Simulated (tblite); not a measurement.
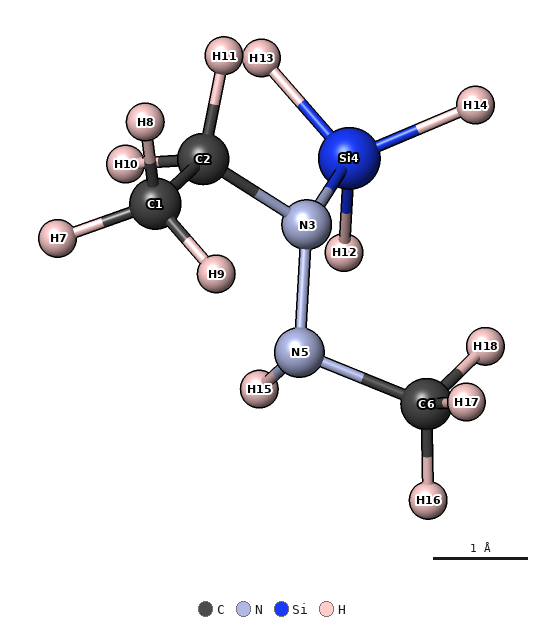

*The starting structure (ball-and-stick view, seen at a tilt; atoms are numbered from 1 in the order of the input).*

Run report: C3H12N2Si, geometry relaxation (part 1 of 4)

- system: C3H12N2Si, SMILES CCN([SiH3])NC
- method: GFN2-xTB geometry optimisation, gas phase (tblite 0.8.0)

### Input file
```
{"job": {"kind": "relax", "xc": "GFN2-xTB", "basis": "xTB"}, "charge": 0, "multiplicity": 1}
C      1.878700     1.402800     0.160500
C      1.372300     0.002000     0.323200
N     -0.032100    -0.145400     0.316700
Si    -0.433100    -1.861800     0.520700
N     -0.717600     0.488700    -0.691200
C     -2.103500     0.716100    -0.253000
H      2.463200     1.441200    -0.800000
H      2.631600     1.614600     0.963000
H      1.080400     2.164700     0.205600
H      1.806500    -0.604700    -0.487900
H      1.834600    -0.401600     1.281600
H     -1.230000    -2.345800    -0.614900
H      0.815800    -2.628400     0.584100
H     -1.154800    -2.014900     1.797700
H     -0.831400    -0.109300    -1.553600
H     -2.781800     0.865900    -1.100900
H     -2.153100     1.606100     0.397400
H     -2.454400    -0.183900     0.314700
```

The first line tells a small driver script what to run in tblite; the rest is the geometry in Å.

Machine: 1 CPU thread, shared host.

Run as:
```bash
OMP_NUM_THREADS=1 python <driver script> task.json out
```

### Log
```
step      E/eV     max force
  0    -546.34530    2.761
  1    -546.59007    0.670
  2    -546.63095    0.532
  3    -546.66930    0.497
  4    -546.70105    0.418
  5    -546.72765    0.395
  6    -546.74075    0.316
  7    -546.75169    0.252
  8    -546.76298    0.258
  9    -546.77488    0.262
 10    -546.78643    0.295
 11    -546.79853    0.283
 12    -546.81260    0.311
 13    -546.82893    0.315
 14    -546.84373    0.226
 15    -546.85383    0.209
 16    -546.86229    0.228
 17    -546.87068    0.232
 18    -546.87754    0.228
 19    -546.88409    0.192
 20    -546.89225    0.257
 21    -546.90266    0.318
 22    -546.91323    0.245
 23    -546.92048    0.247
 24    -546.92572    0.231
 25    -546.93241    0.245
 26    -546.94064    0.319
 27    -546.94890    0.252
 28    -546.95601    0.220
 29    -546.96281    0.185
 30    -546.97043    0.218
 31    -546.97920    0.248
 32    -546.98735    0.195
 33    -546.98630    0.363
 34    -546.99773    0.237
 35    -547.00334    0.244
 36    -547.02272    0.201
 37    -547.02883    0.184
 38    -547.03609    0.168
 39    -547.04143    0.157
 40    -547.04594    0.156
 41    -547.04940    0.170
 42    -547.05212    0.155
 43    -547.05380    0.096
 44    -547.05517    0.091
 45    -547.05700    0.109
 46    -547.05964    0.183
 47    -547.06440    0.249
 48    -547.07081    0.255
 49    -547.07750    0.172
 50    -547.08346    0.177
 51    -547.08720    0.227
 52    -547.09035    0.279
 53    -547.09478    0.178
 54    -547.09945    0.125
 55    -547.10284    0.128
 56    -547.10711    0.160
 57    -547.11173    0.162
 58    -547.11588    0.215
 59    -547.12004    0.288
 60    -547.12399    0.130
 61    -547.12716    0.092
 62    -547.12933    0.120
 63    -547.13095    0.109
 64    -547.13332    0.094
 65    -547.13536    0.121
 66    -547.13729    0.124
 67    -547.13904    0.119
 68    -547.14088    0.106
 69    -547.14286    0.092
 70    -547.14491    0.101
 71    -547.14685    0.093
 72    -547.14878    0.105
 73    -547.15089    0.147
 74    -547.15334    0.109
 75    -547.15584    0.102
 76    -547.15803    0.084
 77    -547.15920    0.085
 78    -547.16056    0.086
 79    -547.16181    0.071
 80    -547.16326    0.098
 81    -547.16475    0.108
 82    -547.16628    0.095
 83    -547.16759    0.091
 84    -547.16888    0.086
 85    -547.17022    0.096
 86    -547.17178    0.097
 87    -547.17386    0.089
 88    -547.17643    0.091
 89    -547.17889    0.106
 90    -547.18086    0.098
 91    -547.18243    0.095
 92    -547.18408    0.129
 93    -547.18604    0.165
 94    -547.18904    0.167
 95    -547.19540    0.207
 96    -547.19949    0.184
 97    -547.20237    0.193
 98    -547.20844    0.124
 99    -547.21282    0.147
100    -547.21571    0.124
101    -547.21767    0.111
102    -547.21884    0.068
103    -547.21950    0.074
104    -547.22007    0.077
105    -547.22062    0.062
106    -547.22116    0.045
107    -547.22147    0.037
108    -547.22186    0.034
109    -547.22210    0.036
110    -547.22232    0.033
111    -547.22256    0.034
112    -547.22284    0.043
113    -547.22315    0.042
114    -547.22348    0.052
115    -547.22381    0.057
116    -547.22412    0.049
117    -547.22440    0.038
118    -547.22470    0.038
119    -547.22501    0.031
120    -547.22534    0.037
121    -547.22554    0.028
122    -547.22569    0.022
123    -547.22581    0.024
124    -547.22590    0.021
125    -547.22599    0.019
126    -547.22608    0.018
127    -547.22615    0.017
128    -547.22621    0.013
129    -547.22625    0.016
130    -547.22628    0.017
131    -547.22631    0.016
132    -547.22633    0.013
133    -547.22636    0.012
134    -547.22637    0.012
135    -547.22639    0.011
136    -547.22641    0.010
137    -547.22642    0.009
```

### Trajectory as extended XYZ (Å, eV, eV/Å), 45 of the 138 frames kept, from step=0 to step=137
```
18
Properties=species:S:1:pos:R:3:forces:R:3 step=0 energy=-546.34530
C     1.8787    1.4028    0.1605    1.4730   1.2520  -0.2070
C     1.3723    0.0020    0.3232    1.7930  -0.5220   0.3960
N    -0.0321   -0.1454    0.3167   -0.6760  -2.2690   1.4200
Si   -0.4331   -1.8618    0.5207   -0.1330  -0.0550   0.7460
N    -0.7176    0.4887   -0.6912   -1.6460   0.7530  -1.9080
C    -2.1035    0.7161   -0.2530    0.0290  -0.1330   0.3710
H     2.4632    1.4412   -0.8000   -0.8210   0.4970   0.7820
H     2.6316    1.6146    0.9630   -0.7190   0.0930  -0.6060
H     1.0804    2.1647    0.2056    0.5030  -0.5180  -0.2090
H     1.8065   -0.6047   -0.4879    0.2430  -0.0570  -0.0260
H     1.8346   -0.4016    1.2816   -1.0240   0.1450  -0.8550
H    -1.2300   -2.3458   -0.6149    0.0370   0.0590   0.0270
H     0.8158   -2.6284    0.5841   -0.1580  -0.0420  -0.0600
H    -1.1548   -2.0149    1.7977    0.0780   0.0490  -0.2200
H    -0.8314   -0.1093   -1.5536    0.5390   0.5130   0.6290
H    -2.7818    0.8659   -1.1009    0.3730   0.0280   0.0980
H    -2.1531    1.6061    0.3974    0.0990  -0.4390  -0.1680
H    -2.4544   -0.1839    0.3147    0.0100   0.6480  -0.2100
18
Properties=species:S:1:pos:R:3:forces:R:3 step=3 energy=-546.66930
C     1.9135    1.4267    0.1586   -0.1340  -0.2580   0.0330
C     1.4118   -0.0030    0.3194   -0.2560  -0.0670  -0.2370
N    -0.0413   -0.1999    0.3330    0.1750  -0.0050  -0.2620
Si   -0.4440   -1.8857    0.5486    0.0180  -0.0540  -0.0420
N    -0.7532    0.5021   -0.7094    0.2730  -0.2440   0.2640
C    -2.1113    0.7145   -0.2499    0.0750   0.0240   0.0070
H     2.4343    1.4780   -0.7833    0.0440   0.4160  -0.2680
H     2.6152    1.6324    0.9507    0.1630   0.2710   0.1810
H     1.1043    2.1413    0.1930   -0.1100   0.0480  -0.0650
H     1.8264   -0.6102   -0.4916    0.2560  -0.0280  -0.0640
H     1.7922   -0.4043    1.2582   -0.1910  -0.1290   0.0570
H    -1.2266   -2.3431   -0.6086   -0.0210  -0.0350   0.0650
H     0.8068   -2.6347    0.5815   -0.0250  -0.1810   0.0110
H    -1.1579   -2.0144    1.7974   -0.1990  -0.0460   0.2720
H    -0.8061   -0.0952   -1.5408    0.1810   0.1340  -0.0010
H    -2.7674    0.8701   -1.0971   -0.0600   0.1150  -0.1750
H    -2.1455    1.5883    0.3944    0.0480   0.0610   0.1170
H    -2.4600   -0.1567    0.3097   -0.2370  -0.0210   0.1090
18
Properties=species:S:1:pos:R:3:forces:R:3 step=6 energy=-546.74075
C     1.9211    1.4207    0.1584   -0.1200   0.1480  -0.0950
C     1.4152   -0.0139    0.2931    0.1400  -0.0710   0.0620
N    -0.0267   -0.2346    0.3103    0.0720  -0.0340   0.0110
Si   -0.4521   -1.9114    0.5682    0.0260   0.1120   0.0190
N    -0.7457    0.4865   -0.6851    0.0320   0.0140  -0.1270
C    -2.1114    0.7157   -0.2500    0.0750  -0.0140   0.0740
H     2.4187    1.5515   -0.7980    0.0840   0.0210   0.0050
H     2.6181    1.6733    0.9575   -0.0800  -0.0770  -0.1100
H     1.1061    2.1286    0.1789   -0.2870   0.0590   0.1190
H     1.8714   -0.6176   -0.5028    0.0960   0.0190  -0.0310
H     1.7430   -0.4220    1.2480    0.1500  -0.0620   0.0540
H    -1.2284   -2.3470   -0.5964   -0.1050  -0.0990   0.0350
H     0.7968   -2.6632    0.5821   -0.0290  -0.1900   0.0740
H    -1.1816   -2.0192    1.8255   -0.0430  -0.0180   0.0360
H    -0.7681   -0.0723   -1.5395    0.0080   0.0800  -0.1590
H    -2.7584    0.8869   -1.1095    0.1140   0.0770   0.0200
H    -2.1336    1.5837    0.4054    0.0190   0.0980   0.0250
H    -2.4930   -0.1394    0.3173   -0.1520  -0.0620  -0.0150
18
Properties=species:S:1:pos:R:3:forces:R:3 step=9 energy=-546.77488
C     1.9031    1.4349    0.1463   -0.0420   0.0030   0.0400
C     1.4346   -0.0238    0.2871    0.0760   0.1620  -0.0190
N    -0.0065   -0.2517    0.2950    0.0140  -0.0480  -0.0680
Si   -0.4530   -1.9133    0.5793   -0.0380  -0.1830   0.0310
N    -0.7356    0.4789   -0.6861   -0.0900   0.0360   0.0400
C    -2.1014    0.7154   -0.2406   -0.0310   0.0250  -0.0350
H     2.4210    1.5895   -0.8038   -0.1970  -0.0510   0.1380
H     2.6061    1.6822    0.9443   -0.1520  -0.0140  -0.0850
H     1.0642    2.1284    0.1904    0.0270  -0.1830   0.0310
H     1.9081   -0.6172   -0.5111    0.0270   0.0570   0.0660
H     1.7472   -0.4382    1.2504    0.2080   0.1060  -0.1190
H    -1.2448   -2.3639   -0.5812   -0.0180  -0.0250   0.1520
H     0.7836   -2.7059    0.5951   -0.1690  -0.0390   0.0830
H    -1.1983   -2.0235    1.8424    0.0920   0.0420  -0.1510
H    -0.7498   -0.0485   -1.5630   -0.0490   0.0530  -0.0010
H    -2.7351    0.9075   -1.1104    0.1340   0.0480   0.1060
H    -2.1233    1.5932    0.4135    0.0800  -0.1370  -0.0560
H    -2.5290   -0.1376    0.3161    0.1270   0.1500  -0.1520
18
Properties=species:S:1:pos:R:3:forces:R:3 step=12 energy=-546.81260
C     1.8727    1.4483    0.1386   -0.0180  -0.1640   0.1050
C     1.4620   -0.0205    0.2759   -0.2290  -0.1550  -0.0600
N     0.0201   -0.2848    0.2663   -0.0200  -0.1110  -0.0550
Si   -0.4562   -1.9339    0.5923    0.0510   0.0880  -0.1230
N    -0.7285    0.4713   -0.6837    0.2040  -0.0700   0.0510
C    -2.0867    0.7196   -0.2350    0.1240   0.0630  -0.0950
H     2.3924    1.6289   -0.7971   -0.2150  -0.0050  -0.1530
H     2.5726    1.6947    0.9237    0.0680   0.1490   0.2640
H     1.0110    2.1027    0.2095   -0.0370  -0.0540  -0.0330
H     1.9582   -0.6060   -0.5122    0.0010   0.0600  -0.0330
H     1.7874   -0.4384    1.2343    0.1090   0.1690  -0.0730
H    -1.2708   -2.3906   -0.5400   -0.0770  -0.0420   0.0180
H     0.7431   -2.7672    0.6258   -0.0020  -0.0470   0.0750
H    -1.2062   -2.0218    1.8437    0.0110   0.0670   0.0310
H    -0.7368   -0.0094   -1.5888   -0.0680   0.0010   0.1330
H    -2.6918    0.9436   -1.1039   -0.1240   0.1120  -0.1880
H    -2.0973    1.5884    0.4202    0.0910   0.0210   0.1400
H    -2.5543   -0.1185    0.2939    0.1320  -0.0850  -0.0050
18
Properties=species:S:1:pos:R:3:forces:R:3 step=16 energy=-546.86229
C     1.8269    1.4510    0.1473   -0.0300   0.0920  -0.0080
C     1.4817   -0.0370    0.2524    0.1760   0.0570   0.0420
N     0.0573   -0.3533    0.2148    0.0260   0.0580   0.0230
Si   -0.4575   -1.9634    0.5954   -0.0700  -0.1040   0.0330
N    -0.6909    0.4586   -0.6777   -0.0320   0.0920  -0.0840
C    -2.0483    0.7412   -0.2433    0.0140   0.0360   0.0440
H     2.2948    1.6819   -0.8079   -0.1060  -0.0220   0.0160
H     2.5227    1.7380    0.9355   -0.1030  -0.0120  -0.0590
H     0.9263    2.0482    0.2339   -0.0420   0.0170   0.0460
H     2.0282   -0.5802   -0.5294   -0.0840  -0.0310  -0.1420
H     1.8646   -0.4102    1.2020   -0.1390  -0.1350   0.1200
H    -1.3296   -2.4406   -0.4796   -0.0590  -0.0200  -0.0960
H     0.6840   -2.8674    0.6883    0.0800   0.0380   0.0050
H    -1.2124   -1.9998    1.8501    0.0100   0.1010   0.0670
H    -0.7271    0.0398   -1.6052    0.0610  -0.1780  -0.0610
H    -2.6385    1.0211   -1.1188    0.1040   0.0520   0.1060
H    -2.0366    1.5793    0.4561    0.0450  -0.0200   0.0300
H    -2.5541   -0.1011    0.2497    0.1470  -0.0200  -0.0790
18
Properties=species:S:1:pos:R:3:forces:R:3 step=19 energy=-546.88409
C     1.8090    1.4564    0.1535   -0.0960  -0.0570  -0.0260
C     1.4960   -0.0415    0.2525   -0.1360   0.0230  -0.0140
N     0.0666   -0.3612    0.2069   -0.0430  -0.0060   0.0070
Si   -0.4642   -1.9753    0.5916   -0.0090   0.0530   0.0130
N    -0.6740    0.4643   -0.6914    0.0450  -0.1270  -0.0080
C    -2.0285    0.7542   -0.2441    0.1170  -0.0540  -0.0080
H     2.2468    1.6835   -0.8155    0.0080   0.0730   0.0740
H     2.4998    1.7506    0.9425   -0.0370   0.0150  -0.1400
H     0.8971    2.0379    0.2472   -0.0150  -0.0400   0.0650
H     2.0249   -0.5745   -0.5550   -0.0240   0.0490   0.1190
H     1.8691   -0.4162    1.2102   -0.0980  -0.1200  -0.1130
H    -1.3554   -2.4564   -0.4823    0.0930   0.0470   0.0660
H     0.6850   -2.8814    0.7062   -0.0710   0.1290  -0.0420
H    -1.2092   -1.9736    1.8614    0.0500   0.0610  -0.0610
H    -0.7229    0.0194   -1.6091    0.0250  -0.0630   0.0060
H    -2.6179    1.0524   -1.1139    0.0900   0.0580   0.1260
H    -2.0113    1.5760    0.4763    0.0650  -0.0810  -0.0260
H    -2.5196   -0.1081    0.2266    0.0360   0.0390  -0.0370
18
Properties=species:S:1:pos:R:3:forces:R:3 step=22 energy=-546.91323
C     1.7494    1.4606    0.1552   -0.0230  -0.0610   0.0460
C     1.5051   -0.0483    0.2416   -0.2080  -0.1290  -0.0170
N     0.0864   -0.3980    0.1799   -0.0540  -0.0200  -0.0200
Si   -0.4781   -1.9928    0.5975    0.0680   0.2140  -0.0080
N    -0.6341    0.4431   -0.7127    0.0440  -0.1140  -0.0430
C    -1.9672    0.7665   -0.2444    0.0200  -0.0320  -0.0480
H     2.1553    1.7298   -0.8137   -0.0200   0.0250  -0.0580
H     2.4430    1.7852    0.9200    0.1390   0.0010   0.0940
H     0.8198    1.9999    0.2886   -0.0860  -0.0160   0.0380
H     2.0461   -0.5517   -0.5748    0.0310   0.0320   0.0890
H     1.8691   -0.4509    1.1912    0.0320   0.0430  -0.0910
H    -1.3901   -2.4851   -0.4525    0.1060   0.0590   0.0570
H     0.6529   -2.9115    0.7404   -0.0190   0.0820  -0.0590
H    -1.2022   -1.9196    1.8731   -0.0180   0.0140   0.0000
H    -0.6998   -0.0046   -1.6277   -0.0420  -0.0320  -0.0150
H    -2.5467    1.1349   -1.0842   -0.0420   0.0700  -0.1330
H    -1.9402    1.5519    0.5108    0.2080  -0.0550   0.0860
H    -2.4775   -0.1029    0.1752   -0.1370  -0.0790   0.0850
18
Properties=species:S:1:pos:R:3:forces:R:3 step=25 energy=-546.93241
C     1.7146    1.4576    0.1636    0.0510   0.0830   0.0390
C     1.4908   -0.0578    0.2362    0.2120   0.1220   0.0050
N     0.0881   -0.4130    0.1644    0.0290   0.0900  -0.0430
Si   -0.4815   -1.9820    0.6028   -0.0410  -0.0920   0.1010
N    -0.6147    0.4215   -0.7341   -0.1590   0.0650  -0.1080
C    -1.9342    0.7681   -0.2506   -0.1230  -0.0060  -0.0020
H     2.0980    1.7505   -0.8126   -0.0960  -0.0490   0.0440
H     2.4249    1.7980    0.9134    0.0000  -0.1040   0.0230
H     0.7729    1.9751    0.3189    0.0370  -0.0170   0.0510
H     2.0541   -0.5360   -0.5751    0.0270  -0.0530  -0.0880
H     1.8703   -0.4674    1.1715    0.0210   0.0330   0.1030
H    -1.3919   -2.4897   -0.4313    0.0150   0.0310  -0.0330
H     0.6355   -2.9075    0.7487    0.0830   0.0050  -0.0310
H    -1.1970   -1.8839    1.8764   -0.0640   0.0050   0.0810
H    -0.6953   -0.0326   -1.6420   -0.0610  -0.0790  -0.1070
H    -2.5089    1.1869   -1.0758    0.0180  -0.0070   0.0050
H    -1.8711    1.5239    0.5366    0.1580  -0.1090  -0.0140
H    -2.4635   -0.1053    0.1528   -0.1040   0.0810  -0.0240
```

The GFN2-xTB geometry optimisation behind this (18 atoms in its input) took 1.3 s (wall time) on one thread of Arm Neoverse N1, with a peak memory of 0.18 GiB. The machine was shared, so the time is rough.
